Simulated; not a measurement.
A series of calculations on BNH₅OCl

**1. Relaxation**

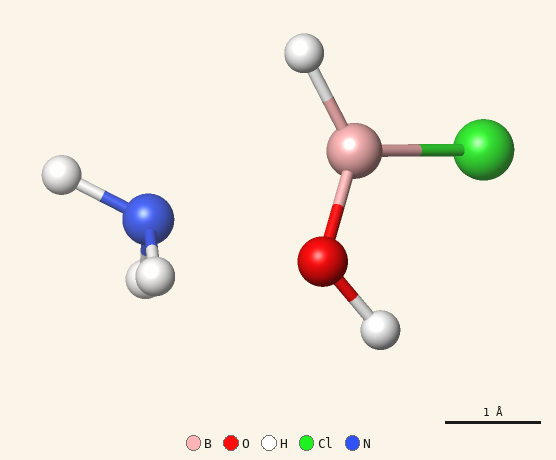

Starting structure of BNH$_{5}$OCl. The picture is a ball-and-stick view, seen at a tilt.

The run was meant to prepare an end point of a later path (reaction) calculation, from a guessed geometry; whether the relaxed structure still is that end point isn't judged here.

The calculation used RKS PBE-D4/6-31G* in the program.

The input:
```yaml
crystal:
  periodic: [false, false, false]
  atoms:
    - { symbol: B, position_ang: [-0.058897, -0.396013, 0.097798] }
    - { symbol: O, position_ang: [-0.144236, -0.535052, 1.47334] }
    - { symbol: H, position_ang: [-1.055497, -0.794582, 1.724882] }
    - { symbol: H, position_ang: [1.011625, -0.23611, -0.410049] }
    - { symbol: Cl, position_ang: [-1.497271, -0.67408, -0.920702] }
    - { symbol: "N", position_ang: [-0.202288, 2.262619, 0.759722] }
    - { symbol: H, position_ang: [-1.039474, 2.838353, 0.909348] }
    - { symbol: H, position_ang: [0.596944, 2.90605, 0.721255] }
    - { symbol: H, position_ang: [-0.075105, 1.675814, 1.611506] }
basis:
  gaussian: { orbitals: "6-31G*" }
hamiltonian:
  xc: pbe
  dispersion: d4
relax:
  f_tol: 0.03
  max_steps: 50
```

Launched with:
```bash
dft run input.yaml --threads 1 --pin off --max-ram 2048MiB --backend cpu --events-out ev --progress --plain --runs-dir out
```

What does the optimiser find from here?

After 12 accepted moves (13 points after the start) the energy has fallen by 61.0 kJ/mol. The largest force component goes from 0.7 to 0.02 eV/Å. The line search rejected the trial step at point 9 of the run, counted from 0. H8 moves most after the best rigid fit: 1.00 Å. By element the largest moves are H 1.00 Å, Cl 0.72 Å, B 0.62 Å, N 0.47 Å, O 0.19 Å. Near-neighbour distances that change, for instance: B1–N6 2.744 → 1.695 Å, B1–Cl5 1.784 → 1.895 Å, B1–O2 1.385 → 1.413 Å, B1–H4 1.196 → 1.214 Å. New bonds form, among them: B1–N6 (2.74 → 1.70 Å). Bond angles that change, for instance: H4–B1–Cl5 120.0° → 112.5°, O2–B1–Cl5 120.1° → 115.1°, O2–B1–H4 119.4° → 115.4°. Cost: 18 s on 1 thread of Intel(R) Xeon(R) 6975P-C (Granite Rapids) (shared host), peak memory 0.17 GiB.

Step by step:

```tsv
step	E − E(0), kJ/mol	largest force component, eV/Å	note
0	0.00	0.6974	
1	-4.60	1.2515	
2	-18.25	1.1833	
3	-36.60	0.9187	
4	-49.42	1.3869	
5	-53.41	0.9041	
6	-55.56	0.5221	
7	-57.49	0.1420	
8	-59.09	0.2241	
9	-49.78	1.5677	rejected
10	-60.22	0.1615	
11	-60.37	0.2635	
12	-60.77	0.2130	
13	-60.98	0.0201
```

Final geometry:

```xyz
9

B    -0.0393    0.1531    0.3863
O    -0.3013   -0.5885    1.5607
H    -1.2476   -0.8243    1.6049
H     1.0811    0.0362   -0.0651
Cl   -1.3759    0.0377   -0.9521
N    -0.1312    1.7973    0.7900
H    -1.0903    2.0577    1.0610
H     0.1461    2.3909   -0.0030
H     0.4942    1.9868    1.5845
```

After the run, drawn alike:

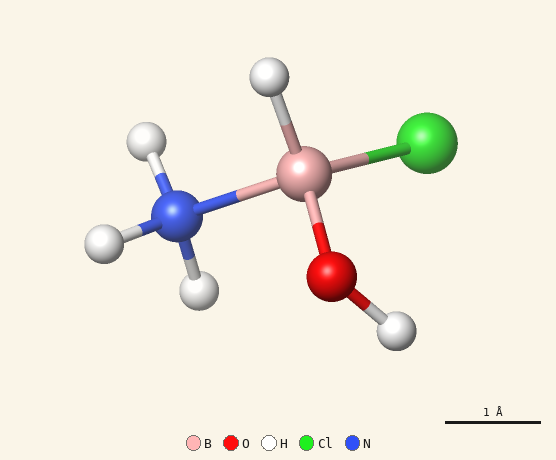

Limits of the set-up: the start holds two separate molecules, 2.2 Å apart at their closest, whose relative position is a soft coordinate.

**2. Relaxation**

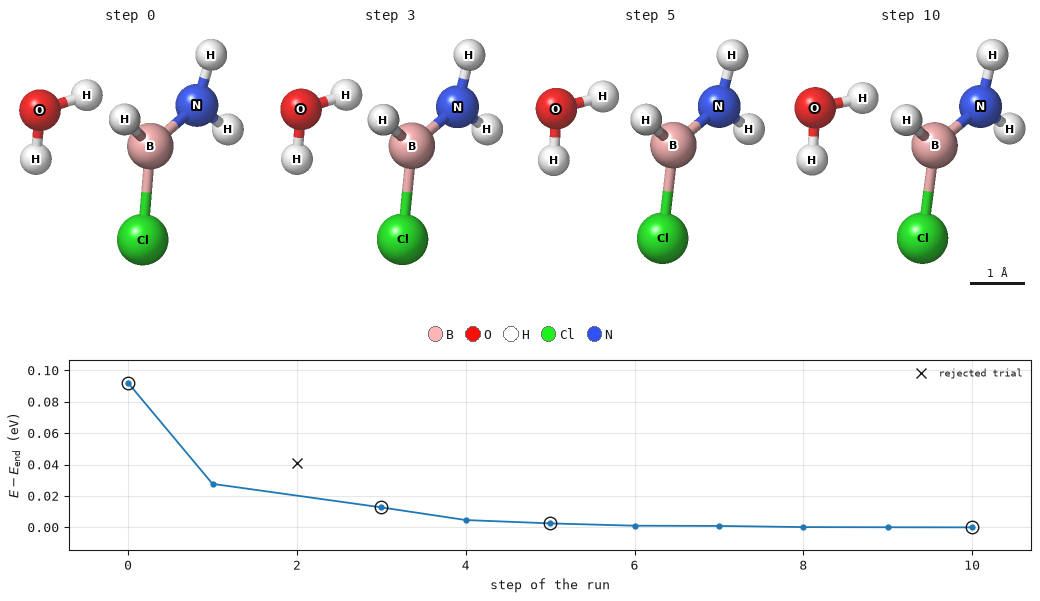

Frames of a relaxation of BNH$_{5}$OCl, marked on the history of the run. Style: ball-and-stick. Shown from a free direction.

The run was meant to prepare an end point of a later path (reaction) calculation, from a guessed geometry; whether the relaxed structure still is that end point isn't judged here.

Level of theory: RKS PBE-D4/6-31G*. Set-up: no spin polarisation; force threshold 0.03 eV/Å; at most 50 steps.

Question: Describe the path.

Answer: The O atom moves most after the best rigid fit: 0.15 Å. By element the largest moves are O 0.15 Å, H 0.15 Å, N 0.11 Å, B 0.08 Å, Cl 0.06 Å. Some distances before and after: B–N 1.479 → 1.403 Å, H–O 0.994 → 0.979 Å. After 9 accepted moves (10 points after the start) the energy has fallen by 0.092 eV. The largest force component goes from 2 to 0.015 eV/Å. The line search rejected the trial step at point 2 of the run, counted from 0. From step 0 to 3: an H atom moves most (0.06 Å), energy −0.079 eV. From step 3 to 5: the O atom moves most (0.12 Å), energy −0.010 eV. From step 5 to 10: O and H atoms move most (0.05 Å), energy −0.003 eV.

Limits of the set-up: the start holds two separate molecules, 2.3 Å apart at their closest, whose relative position is a soft coordinate.

**3. Path**

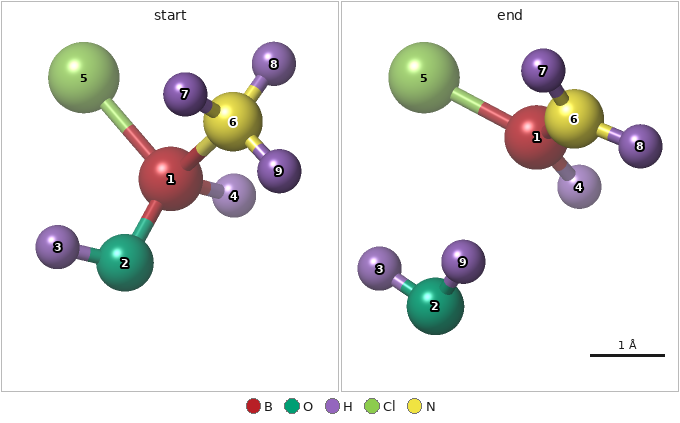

The two relaxed end points of a path for BNH$_{5}$OCl. Style: ball-and-stick. Shown from a free direction.

Level of theory: RKS PBE-D4/6-31G*.

Set-up: 9 movable images; climbing image; force threshold 0.03 eV/Å; iteration limit 60.

Start:
```xyz
9

B    -0.0137    0.1631    0.3867
O    -0.2957   -0.6004    1.5423
H    -1.2364   -0.8611    1.5513
H     1.1240    0.0810   -0.0276
Cl   -1.3008    0.0309   -0.9978
N    -0.1622    1.7989    0.8072
H    -1.1364    2.0309    1.0486
H     0.1261    2.4098    0.0315
H     0.4309    1.9940    1.6249
```

End:
```xyz
9

B    -0.0294    0.7196   -0.2645
O    -0.1045   -0.4358    2.3033
H    -0.8641   -0.9040    1.9013
H     1.0449    0.2244   -0.4405
Cl   -1.5048   -0.1680   -0.7765
N    -0.1840    2.0153    0.2510
H    -1.0804    2.4974    0.3028
H     0.6187    2.5944    0.4894
H    -0.3607    0.5037    2.2007
```

> Predict the minimum-energy path and its barrier.

Forward barrier 99.3 kJ/mol, backward barrier 19.0 kJ/mol, with image 6 at the top; the reaction energy is +80.3 kJ/mol. Breaking: B1–O2 (1.41 → 1.62 at the top → 2.82 Å), N6–H9 (1.03 → 1.43 at the top → 2.47 Å). Forming: O2–H9 (2.70 → 1.17 at the top → 0.98 Å). The band is converged. At the top, the vibrational analysis gives one imaginary mode (953i cm⁻¹), as a transition state must have.

Energies of the converged images:

| image | path (Å) | E (kJ/mol) |
| --- | --- | --- |
| 0 | 0.00 | 0.0 |
| 1 | 0.40 | 1.1 |
| 2 | 0.80 | 3.4 |
| 3 | 1.19 | 5.6 |
| 4 | 1.59 | 13.3 |
| 5 | 1.99 | 52.5 |
| 6 | 2.39 | 99.3 |
| 7 | 2.75 | 88.3 |
| 8 | 3.12 | 84.8 |
| 9 | 3.48 | 82.0 |
| 10 | 3.84 | 80.3 |

The geometry at the top of the path:

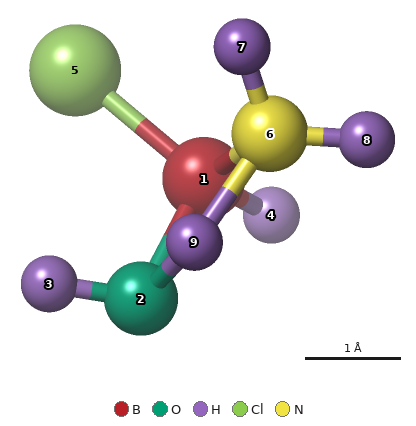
